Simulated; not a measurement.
## CH$_{3}$NO$_{3}$S: molecular dynamics (part 1 of 3)

CH$_{3}$NO$_{3}$S, computed with RKS PBE0-D4/STO-3G.

One setting was made poor on purpose. It belongs to a series of runs on one base structure; here: dynamics from the start.

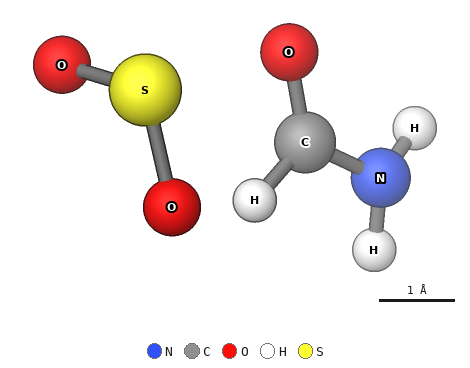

The structure as given in the input (ball-and-stick view, seen at a tilt). Bond lengths as drawn: C–H 1.17 Å, C–N 1.40 Å, C–O 1.26 Å, H–N 1.04 Å and O–S 1.60 to 1.63 Å.

The input
```yaml
crystal:
  periodic: [false, false, false]
  atoms:
    - { symbol: "N", position_ang: [-0.041641, -0.032093, -1.878562] }
    - { symbol: C, position_ang: [0.028213, 0.210134, -0.501546] }
    - { symbol: O, position_ang: [-0.450875, 1.215299, 0.083278] }
    - { symbol: H, position_ang: [-0.742811, 0.49241, -2.438091] }
    - { symbol: H, position_ang: [0.137951, -0.999258, -2.206498] }
    - { symbol: H, position_ang: [0.637305, -0.536254, 0.169219] }
    - { symbol: O, position_ang: [-1.057645, -0.101789, 2.812632] }
    - { symbol: S, position_ang: [0.363531, 0.487525, 2.359303] }
    - { symbol: O, position_ang: [1.126071, -0.735875, 1.600266] }
basis:
  gaussian: { orbitals: STO-3G }
hamiltonian:
  xc: pbe0
  dispersion: d4
md:
  timestep: 0.5
  n_steps: 239
  ensemble: nvt_nose_hoover
  temperature: 700.0
  initial_velocities: maxwell_boltzmann
  seed: 297155
  nose_hoover: { tau: 1.0, chain_length: 1 }
scf:
  lower_state_search: "off"
```

Launch command:
```bash
dft run input.yaml --threads 1 --pin off --max-ram 2048MiB --backend cpu --events-out ev --progress --plain --runs-dir out
```

Output
```
Engine: dft, aarch64-unknown-linux-gnu
Functional definition: PBE0
  parameter a = 0.25
  parameter kappa = 0.804
  parameter beta = 0.06672455060314922
  exchange = (1 - a)*pbe_x(kappa = kappa, mu = beta*pi^2/3) + a*exact_x
  correlation = pbe_c(beta = beta)
these checks for a lower state are left out or cut short: stability, starts, cluster_reference, orbital_swaps, neighbouring_geometries, increment
543 factors; integrals over basis functions are off by at most 7.6e-6 eV
mean field evaluation 1: about -19288.3086 eV, gradient 5.3e1 eV
mean field evaluation 2: about -19264.3957 eV, gradient 1.0e2 eV
mean field evaluation 4: about -19297.8475 eV, gradient 6.8e0 eV
mean field evaluation 8: about -19298.0225 eV, gradient 1.8e-1 eV
mean field evaluation 16: about -19298.0176 eV, gradient 3.6e-5 eV
mean field -19298.01756182 eV, -709.1890647308 hartree, gradient 6.3e-6 eV, S^2 0.000000; 0 other end points of the search recorded, 0 dependent functions left out
the calculation of the forces begins
reference -19298.01757529 eV, -709.1890652259 hartree; 28, 28 occupied and 9, 9 virtual orbitals, 543 factors
md step     0: t =     0.00 fs  T =   700.0 K  F+E_penalty+E_count = -19298.17401858 eV  E_kin = 0.633374 eV  conserved = -19297.54064459 eV  (16 SCF iters)
these checks for a lower state are left out or cut short: stability, starts, cluster_reference, orbital_swaps, neighbouring_geometries, increment
543 factors; integrals over basis functions are off by at most 7.4e-6 eV
mean field -19298.00650871 eV, -709.1886585363 hartree, gradient 3.0e-6 eV, S^2 0.000000; 0 other end points of the search recorded, 0 dependent functions left out
the calculation of the forces begins
reference -19298.00652218 eV, -709.1886590316 hartree; 28, 28 occupied and 9, 9 virtual orbitals, 543 factors
md step     1: t =     0.50 fs  T =   688.7 K  F+E_penalty+E_count = -19298.16300495 eV  E_kin = 0.623156 eV  conserved = -19297.54051044 eV  (24 SCF iters, 3 dispersion substeps)
[... from here on the SCF iterations and repeated set-up lines of each step are left out, up to the last step ...]
md step     2: t =     1.00 fs  T =   661.3 K  F+E_penalty+E_count = -19298.13138382 eV  E_kin = 0.598365 eV  conserved = -19297.54020638 eV  (24 SCF iters, 3 dispersion substeps)
md step     3: t =     1.50 fs  T =   633.5 K  F+E_penalty+E_count = -19298.08324305 eV  E_kin = 0.573233 eV  conserved = -19297.53980803 eV  (24 SCF iters, 3 dispersion substeps)
md step     4: t =     2.00 fs  T =   620.9 K  F+E_penalty+E_count = -19298.02300386 eV  E_kin = 0.561768 eV  conserved = -19297.53937254 eV  (24 SCF iters, 3 dispersion substeps)
md step     5: t =     2.50 fs  T =   633.4 K  F+E_penalty+E_count = -19297.95433808 eV  E_kin = 0.573068 eV  conserved = -19297.53892686 eV  (24 SCF iters, 3 dispersion substeps)
md step     6: t =     3.00 fs  T =   673.6 K  F+E_penalty+E_count = -19297.88029710 eV  E_kin = 0.609493 eV  conserved = -19297.53847591 eV  (23 SCF iters, 3 dispersion substeps)
md step     7: t =     3.50 fs  T =   733.5 K  F+E_penalty+E_count = -19297.80435122 eV  E_kin = 0.663697 eV  conserved = -19297.53802832 eV  (23 SCF iters, 3 dispersion substeps)
md step     8: t =     4.00 fs  T =   790.7 K  F+E_penalty+E_count = -19297.73160510 eV  E_kin = 0.715438 eV  conserved = -19297.53762031 eV  (23 SCF iters, 3 dispersion substeps)
md step     9: t =     4.50 fs  T =   815.5 K  F+E_penalty+E_count = -19297.66895994 eV  E_kin = 0.737913 eV  conserved = -19297.53732890 eV  (23 SCF iters, 3 dispersion substeps)
md step    10: t =     5.00 fs  T =   794.0 K  F+E_penalty+E_count = -19297.62309053 eV  E_kin = 0.718447 eV  conserved = -19297.53724584 eV  (23 SCF iters, 3 dispersion substeps)
md step    11: t =     5.50 fs  T =   742.0 K  F+E_penalty+E_count = -19297.59720628 eV  E_kin = 0.671397 eV  conserved = -19297.53741885 eV  (23 SCF iters, 3 dispersion substeps)
md step    12: t =     6.00 fs  T =   689.4 K  F+E_penalty+E_count = -19297.58950252 eV  E_kin = 0.623788 eV  conserved = -19297.53781462 eV  (23 SCF iters, 3 dispersion substeps)
md step    13: t =     6.50 fs  T =   657.1 K  F+E_penalty+E_count = -19297.59440048 eV  E_kin = 0.594593 eV  conserved = -19297.53831801 eV  (23 SCF iters, 3 dispersion substeps)
md step    14: t =     7.00 fs  T =   651.2 K  F+E_penalty+E_count = -19297.60500985 eV  E_kin = 0.589197 eV  conserved = -19297.53876508 eV  (24 SCF iters, 3 dispersion substeps)
md step    15: t =     7.50 fs  T =   667.2 K  F+E_penalty+E_count = -19297.61539165 eV  E_kin = 0.603669 eV  conserved = -19297.53899635 eV  (24 SCF iters, 3 dispersion substeps)
md step    16: t =     8.00 fs  T =   695.4 K  F+E_penalty+E_count = -19297.62238478 eV  E_kin = 0.629232 eV  conserved = -19297.53892607 eV  (25 SCF iters, 3 dispersion substeps)
md step    17: t =     8.50 fs  T =   724.2 K  F+E_penalty+E_count = -19297.62674716 eV  E_kin = 0.655286 eV  conserved = -19297.53862225 eV  (25 SCF iters, 3 dispersion substeps)
md step    18: t =     9.00 fs  T =   743.1 K  F+E_penalty+E_count = -19297.63254676 eV  E_kin = 0.672376 eV  conserved = -19297.53831130 eV  (25 SCF iters, 3 dispersion substeps)
md step    19: t =     9.50 fs  T =   745.9 K  F+E_penalty+E_count = -19297.64412922 eV  E_kin = 0.674924 eV  conserved = -19297.53825357 eV  (25 SCF iters, 3 dispersion substeps)
md step    20: t =    10.00 fs  T =   732.0 K  F+E_penalty+E_count = -19297.66228662 eV  E_kin = 0.662349 eV  conserved = -19297.53854626 eV  (25 SCF iters, 3 dispersion substeps)
md step    21: t =    10.50 fs  T =   705.6 K  F+E_penalty+E_count = -19297.68291004 eV  E_kin = 0.638436 eV  conserved = -19297.53905142 eV  (25 SCF iters, 3 dispersion substeps)
md step    22: t =    11.00 fs  T =   674.1 K  F+E_penalty+E_count = -19297.69930582 eV  E_kin = 0.609919 eV  conserved = -19297.53951703 eV  (25 SCF iters, 3 dispersion substeps)
md step    23: t =    11.50 fs  T =   646.3 K  F+E_penalty+E_count = -19297.70584499 eV  E_kin = 0.584801 eV  conserved = -19297.53974441 eV  (23 SCF iters, 3 dispersion substeps)
md step    24: t =    12.00 fs  T =   630.7 K  F+E_penalty+E_count = -19297.70016923 eV  E_kin = 0.570705 eV  conserved = -19297.53966552 eV  (25 SCF iters, 3 dispersion substeps)
md step    25: t =    12.50 fs  T =   634.0 K  F+E_penalty+E_count = -19297.68338959 eV  E_kin = 0.573646 eV  conserved = -19297.53932022 eV  (25 SCF iters, 3 dispersion substeps)
md step    26: t =    13.00 fs  T =   659.6 K  F+E_penalty+E_count = -19297.65933482 eV  E_kin = 0.596822 eV  conserved = -19297.53880821 eV  (25 SCF iters, 3 dispersion substeps)
md step    27: t =    13.50 fs  T =   705.3 K  F+E_penalty+E_count = -19297.63374134 eV  E_kin = 0.638174 eV  conserved = -19297.53825967 eV  (25 SCF iters, 3 dispersion substeps)
md step    28: t =    14.00 fs  T =   758.7 K  F+E_penalty+E_count = -19297.61333022 eV  E_kin = 0.686508 eV  conserved = -19297.53782375 eV  (25 SCF iters, 3 dispersion substeps)
md step    29: t =    14.50 fs  T =   796.7 K  F+E_penalty+E_count = -19297.60408086 eV  E_kin = 0.720884 eV  conserved = -19297.53764334 eV  (25 SCF iters, 3 dispersion substeps)
md step    30: t =    15.00 fs  T =   797.1 K  F+E_penalty+E_count = -19297.60862022 eV  E_kin = 0.721215 eV  conserved = -19297.53779193 eV  (25 SCF iters, 3 dispersion substeps)
md step    31: t =    15.50 fs  T =   757.5 K  F+E_penalty+E_count = -19297.62451401 eV  E_kin = 0.685358 eV  conserved = -19297.53820980 eV  (25 SCF iters, 3 dispersion substeps)
md step    32: t =    16.00 fs  T =   698.0 K  F+E_penalty+E_count = -19297.64560119 eV  E_kin = 0.631570 eV  conserved = -19297.53871873 eV  (26 SCF iters, 3 dispersion substeps)
md step    33: t =    16.50 fs  T =   644.5 K  F+E_penalty+E_count = -19297.66548275 eV  E_kin = 0.583150 eV  conserved = -19297.53912691 eV  (26 SCF iters, 3 dispersion substeps)
md step    34: t =    17.00 fs  T =   614.2 K  F+E_penalty+E_count = -19297.68012286 eV  E_kin = 0.555777 eV  conserved = -19297.53933234 eV  (26 SCF iters, 3 dispersion substeps)
md step    35: t =    17.50 fs  T =   614.6 K  F+E_penalty+E_count = -19297.68817645 eV  E_kin = 0.556092 eV  conserved = -19297.53935777 eV  (26 SCF iters, 3 dispersion substeps)
md step    36: t =    18.00 fs  T =   644.9 K  F+E_penalty+E_count = -19297.68970018 eV  E_kin = 0.583541 eV  conserved = -19297.53932465 eV  (26 SCF iters, 3 dispersion substeps)
md step    37: t =    18.50 fs  T =   694.9 K  F+E_penalty+E_count = -19297.68420424 eV  E_kin = 0.628754 eV  conserved = -19297.53937114 eV  (26 SCF iters, 3 dispersion substeps)
md step    38: t =    19.00 fs  T =   741.1 K  F+E_penalty+E_count = -19297.66902317 eV  E_kin = 0.670552 eV  conserved = -19297.53954009 eV  (26 SCF iters, 3 dispersion substeps)
md step    39: t =    19.50 fs  T =   754.1 K  F+E_penalty+E_count = -19297.63955517 eV  E_kin = 0.682369 eV  conserved = -19297.53970154 eV  (26 SCF iters, 3 dispersion substeps)
md step    40: t =    20.00 fs  T =   721.3 K  F+E_penalty+E_count = -19297.59234658 eV  E_kin = 0.652603 eV  conserved = -19297.53962955 eV  (26 SCF iters, 3 dispersion substeps)
md step    41: t =    20.50 fs  T =   660.1 K  F+E_penalty+E_count = -19297.52864813 eV  E_kin = 0.597291 eV  conserved = -19297.53920399 eV  (27 SCF iters, 3 dispersion substeps)
md step    42: t =    21.00 fs  T =   604.5 K  F+E_penalty+E_count = -19297.45450799 eV  E_kin = 0.546976 eV  conserved = -19297.53852367 eV  (27 SCF iters, 3 dispersion substeps)
md step    43: t =    21.50 fs  T =   583.1 K  F+E_penalty+E_count = -19297.37748967 eV  E_kin = 0.527606 eV  conserved = -19297.53782221 eV  (27 SCF iters, 3 dispersion substeps)
md step    44: t =    22.00 fs  T =   612.9 K  F+E_penalty+E_count = -19297.30326206 eV  E_kin = 0.554528 eV  conserved = -19297.53731607 eV  (28 SCF iters, 3 dispersion substeps)
md step    45: t =    22.50 fs  T =   696.5 K  F+E_penalty+E_count = -19297.23373003 eV  E_kin = 0.630163 eV  conserved = -19297.53708752 eV  (27 SCF iters, 3 dispersion substeps)
md step    46: t =    23.00 fs  T =   807.2 K  F+E_penalty+E_count = -19297.16682754 eV  E_kin = 0.730415 eV  conserved = -19297.53703024 eV  (27 SCF iters, 3 dispersion substeps)
md step    47: t =    23.50 fs  T =   877.3 K  F+E_penalty+E_count = -19297.09889669 eV  E_kin = 0.793756 eV  conserved = -19297.53692640 eV  (27 SCF iters, 3 dispersion substeps)
md step    48: t =    24.00 fs  T =   845.9 K  F+E_penalty+E_count = -19297.02977651 eV  E_kin = 0.765347 eV  conserved = -19297.53666025 eV  (27 SCF iters, 3 dispersion substeps)
md step    49: t =    24.50 fs  T =   736.9 K  F+E_penalty+E_count = -19296.96537081 eV  E_kin = 0.666746 eV  conserved = -19297.53631306 eV  (27 SCF iters, 3 dispersion substeps)
md step    50: t =    25.00 fs  T =   628.2 K  F+E_penalty+E_count = -19296.91361415 eV  E_kin = 0.568448 eV  conserved = -19297.53600288 eV  (28 SCF iters, 3 dispersion substeps)
md step    51: t =    25.50 fs  T =   573.9 K  F+E_penalty+E_count = -19296.87996085 eV  E_kin = 0.519272 eV  conserved = -19297.53576020 eV  (28 SCF iters, 3 dispersion substeps)
md step    52: t =    26.00 fs  T =   593.0 K  F+E_penalty+E_count = -19296.86736265 eV  E_kin = 0.536574 eV  conserved = -19297.53555878 eV  (27 SCF iters, 3 dispersion substeps)
md step    53: t =    26.50 fs  T =   686.7 K  F+E_penalty+E_count = -19296.87813042 eV  E_kin = 0.621344 eV  conserved = -19297.53539114 eV  (27 SCF iters, 3 dispersion substeps)
md step    54: t =    27.00 fs  T =   827.2 K  F+E_penalty+E_count = -19296.91424793 eV  E_kin = 0.748491 eV  conserved = -19297.53532550 eV  (27 SCF iters, 3 dispersion substeps)
md step    55: t =    27.50 fs  T =   931.4 K  F+E_penalty+E_count = -19296.97475836 eV  E_kin = 0.842751 eV  conserved = -19297.53549894 eV  (27 SCF iters, 3 dispersion substeps)
md step    56: t =    28.00 fs  T =   909.8 K  F+E_penalty+E_count = -19297.05238817 eV  E_kin = 0.823203 eV  conserved = -19297.53599221 eV  (26 SCF iters, 3 dispersion substeps)
md step    57: t =    28.50 fs  T =   781.8 K  F+E_penalty+E_count = -19297.13548028 eV  E_kin = 0.707388 eV  conserved = -19297.53669158 eV  (26 SCF iters, 3 dispersion substeps)
md step    58: t =    29.00 fs  T =   643.7 K  F+E_penalty+E_count = -19297.21487413 eV  E_kin = 0.582416 eV  conserved = -19297.53741749 eV  (26 SCF iters, 3 dispersion substeps)
md step    59: t =    29.50 fs  T =   555.5 K  F+E_penalty+E_count = -19297.28682742 eV  E_kin = 0.502658 eV  conserved = -19297.53807665 eV  (26 SCF iters, 3 dispersion substeps)
md step    60: t =    30.00 fs  T =   528.4 K  F+E_penalty+E_count = -19297.35064073 eV  E_kin = 0.478086 eV  conserved = -19297.53864763 eV  (26 SCF iters, 3 dispersion substeps)
md step    61: t =    30.50 fs  T =   556.1 K  F+E_penalty+E_count = -19297.40565748 eV  E_kin = 0.503215 eV  conserved = -19297.53910983 eV  (26 SCF iters, 3 dispersion substeps)
md step    62: t =    31.00 fs  T =   628.0 K  F+E_penalty+E_count = -19297.44966640 eV  E_kin = 0.568195 eV  conserved = -19297.53939551 eV  (26 SCF iters, 3 dispersion substeps)
md step    63: t =    31.50 fs  T =   720.9 K  F+E_penalty+E_count = -19297.47910278 eV  E_kin = 0.652314 eV  conserved = -19297.53937592 eV  (26 SCF iters, 3 dispersion substeps)
md step    64: t =    32.00 fs  T =   793.3 K  F+E_penalty+E_count = -19297.49190022 eV  E_kin = 0.717804 eV  conserved = -19297.53893610 eV  (26 SCF iters, 3 dispersion substeps)
md step    65: t =    32.50 fs  T =   805.5 K  F+E_penalty+E_count = -19297.49215337 eV  E_kin = 0.728870 eV  conserved = -19297.53817867 eV  (26 SCF iters, 3 dispersion substeps)
md step    66: t =    33.00 fs  T =   759.5 K  F+E_penalty+E_count = -19297.49079616 eV  E_kin = 0.687237 eV  conserved = -19297.53753928 eV  (26 SCF iters, 3 dispersion substeps)
md step    67: t =    33.50 fs  T =   695.5 K  F+E_penalty+E_count = -19297.49828887 eV  E_kin = 0.629295 eV  conserved = -19297.53747062 eV  (27 SCF iters, 3 dispersion substeps)
md step    68: t =    34.00 fs  T =   649.6 K  F+E_penalty+E_count = -19297.51675496 eV  E_kin = 0.587755 eV  conserved = -19297.53799691 eV  (27 SCF iters, 3 dispersion substeps)
md step    69: t =    34.50 fs  T =   633.5 K  F+E_penalty+E_count = -19297.53986317 eV  E_kin = 0.573178 eV  conserved = -19297.53872866 eV  (26 SCF iters, 3 dispersion substeps)
md step    70: t =    35.00 fs  T =   642.1 K  F+E_penalty+E_count = -19297.55833019 eV  E_kin = 0.581024 eV  conserved = -19297.53922130 eV  (26 SCF iters, 3 dispersion substeps)
md step    71: t =    35.50 fs  T =   665.0 K  F+E_penalty+E_count = -19297.56533116 eV  E_kin = 0.601673 eV  conserved = -19297.53926974 eV  (26 SCF iters, 3 dispersion substeps)
md step    72: t =    36.00 fs  T =   691.1 K  F+E_penalty+E_count = -19297.55901170 eV  E_kin = 0.625318 eV  conserved = -19297.53896682 eV  (26 SCF iters, 3 dispersion substeps)
md step    73: t =    36.50 fs  T =   711.5 K  F+E_penalty+E_count = -19297.54186526 eV  E_kin = 0.643752 eV  conserved = -19297.53855591 eV  (26 SCF iters, 3 dispersion substeps)
md step    74: t =    37.00 fs  T =   720.2 K  F+E_penalty+E_count = -19297.51824415 eV  E_kin = 0.651671 eV  conserved = -19297.53822717 eV  (25 SCF iters, 3 dispersion substeps)
md step    75: t =    37.50 fs  T =   716.4 K  F+E_penalty+E_count = -19297.49207381 eV  E_kin = 0.648191 eV  conserved = -19297.53801621 eV  (25 SCF iters, 3 dispersion substeps)
md step    76: t =    38.00 fs  T =   704.5 K  F+E_penalty+E_count = -19297.46617707 eV  E_kin = 0.637441 eV  conserved = -19297.53785933 eV  (25 SCF iters, 3 dispersion substeps)
md step    77: t =    38.50 fs  T =   692.8 K  F+E_penalty+E_count = -19297.44283067 eV  E_kin = 0.626859 eV  conserved = -19297.53770415 eV  (25 SCF iters, 3 dispersion substeps)
md step    78: t =    39.00 fs  T =   689.3 K  F+E_penalty+E_count = -19297.42424504 eV  E_kin = 0.623665 eV  conserved = -19297.53756413 eV  (25 SCF iters, 3 dispersion substeps)
md step    79: t =    39.50 fs  T =   697.6 K  F+E_penalty+E_count = -19297.41223320 eV  E_kin = 0.631226 eV  conserved = -19297.53750982 eV  (25 SCF iters, 3 dispersion substeps)
md step    80: t =    40.00 fs  T =   714.5 K  F+E_penalty+E_count = -19297.40716410 eV  E_kin = 0.646517 eV  conserved = -19297.53762747 eV  (25 SCF iters, 3 dispersion substeps)
md step    81: t =    40.50 fs  T =   729.3 K  F+E_penalty+E_count = -19297.40670639 eV  E_kin = 0.659856 eV  conserved = -19297.53797279 eV  (24 SCF iters, 3 dispersion substeps)
md step    82: t =    41.00 fs  T =   728.3 K  F+E_penalty+E_count = -19297.40516665 eV  E_kin = 0.658935 eV  conserved = -19297.53851593 eV  (23 SCF iters, 3 dispersion substeps)
md step    83: t =    41.50 fs  T =   703.8 K  F+E_penalty+E_count = -19297.39444124 eV  E_kin = 0.636850 eV  conserved = -19297.53909107 eV  (24 SCF iters, 3 dispersion substeps)
md step    84: t =    42.00 fs  T =   660.9 K  F+E_penalty+E_count = -19297.36689694 eV  E_kin = 0.598004 eV  conserved = -19297.53940974 eV  (24 SCF iters, 3 dispersion substeps)
md step    85: t =    42.50 fs  T =   614.9 K  F+E_penalty+E_count = -19297.31892640 eV  E_kin = 0.556383 eV  conserved = -19297.53916920 eV  (24 SCF iters, 3 dispersion substeps)
md step    86: t =    43.00 fs  T =   585.7 K  F+E_penalty+E_count = -19297.25341975 eV  E_kin = 0.529983 eV  conserved = -19297.53822423 eV  (24 SCF iters, 3 dispersion substeps)
md step    87: t =    43.50 fs  T =   595.0 K  F+E_penalty+E_count = -19297.18053166 eV  E_kin = 0.538345 eV  conserved = -19297.53674173 eV  (24 SCF iters, 3 dispersion substeps)
md step    88: t =    44.00 fs  T =   664.9 K  F+E_penalty+E_count = -19297.11680010 eV  E_kin = 0.601643 eV  conserved = -19297.53526422 eV  (24 SCF iters, 3 dispersion substeps)
md step    89: t =    44.50 fs  T =   802.6 K  F+E_penalty+E_count = -19297.08123548 eV  E_kin = 0.726193 eV  conserved = -19297.53456516 eV  (24 SCF iters, 3 dispersion substeps)
md step    90: t =    45.00 fs  T =   951.0 K  F+E_penalty+E_count = -19297.08542083 eV  E_kin = 0.860464 eV  conserved = -19297.53511325 eV  (24 SCF iters, 3 dispersion substeps)
md step    91: t =    45.50 fs  T =   980.8 K  F+E_penalty+E_count = -19297.12146121 eV  E_kin = 0.887450 eV  conserved = -19297.53647868 eV  (24 SCF iters, 3 dispersion substeps)
md step    92: t =    46.00 fs  T =   846.9 K  F+E_penalty+E_count = -19297.16622968 eV  E_kin = 0.766295 eV  conserved = -19297.53772490 eV  (24 SCF iters, 3 dispersion substeps)
md step    93: t =    46.50 fs  T =   661.3 K  F+E_penalty+E_count = -19297.20312158 eV  E_kin = 0.598368 eV  conserved = -19297.53838725 eV  (24 SCF iters, 3 dispersion substeps)
md step    94: t =    47.00 fs  T =   528.3 K  F+E_penalty+E_count = -19297.23068691 eV  E_kin = 0.477977 eV  conserved = -19297.53854476 eV  (26 SCF iters, 3 dispersion substeps)
md step    95: t =    47.50 fs  T =   476.0 K  F+E_penalty+E_count = -19297.25488948 eV  E_kin = 0.430726 eV  conserved = -19297.53841739 eV  (26 SCF iters, 3 dispersion substeps)
md step    96: t =    48.00 fs  T =   505.7 K  F+E_penalty+E_count = -19297.28260258 eV  E_kin = 0.457550 eV  conserved = -19297.53818302 eV  (25 SCF iters, 3 dispersion substeps)
md step    97: t =    48.50 fs  T =   620.3 K  F+E_penalty+E_count = -19297.31974583 eV  E_kin = 0.561300 eV  conserved = -19297.53796763 eV  (25 SCF iters, 3 dispersion substeps)
md step    98: t =    49.00 fs  T =   805.3 K  F+E_penalty+E_count = -19297.37023680 eV  E_kin = 0.728690 eV  conserved = -19297.53786913 eV  (25 SCF iters, 3 dispersion substeps)
```

The PBE0-D4/STO-3G dynamics run behind this (9 atoms in its input) took 10 min of wall time on one thread of Arm Neoverse N1, with a peak memory of 0.093 GiB. The host was shared, and the program was a development build.
